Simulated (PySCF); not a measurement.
```yaml
atoms:
  - { symbol: C, position_ang: [0.6496, -0.0360, 0.1985] }
  - { symbol: C, position_ang: [-0.5355, 0.1039, 0.0984] }
  - { symbol: H, position_ang: [1.7034, -0.1552, 0.2913] }
  - { symbol: H, position_ang: [-1.5886, 0.2256, -0.0044] }
  - { symbol: C, position_ang: [-2.6072, -0.0227, -2.7547] }
  - { symbol: O, position_ang: [-2.3287, -0.2210, -3.8243] }
```

Geometry: PBE0-D3(BJ)/def2-TZVPD.

Theory: PySCF 2.14.0, wB97M-D3(BJ)/def2-TZVPD, SCF density, gas phase.

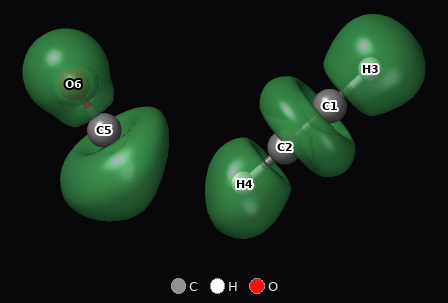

C2H2···CO. Isosurface of the electron localisation function at 0.75 (green), seen at a tilt. Core shells and regions of very low density are left out.

Q: Where are the electrons localised?

A: The ELF exceeds this value in one region between bonded C–C atoms (shared pairs), two regions around hydrogen nuclei, one region on O in which the atom's valence shell and bonds are merged and one lobe on C, pointing away from the bonds (lone pairs).

Values along some short contacts:
C5···H4 (2.94 Å): the ELF dips to about 0 between them: a weak contact between the two molecules. C–O (1.12 Å): the ELF peaks at about 0.85 between the atoms (a multiple bond).

The PySCF run behind this (6 atoms in its input) took 41 s of wall time on one thread of Arm Neoverse N1, with a peak memory of 0.76 GiB. The host was shared, so the time is rough.
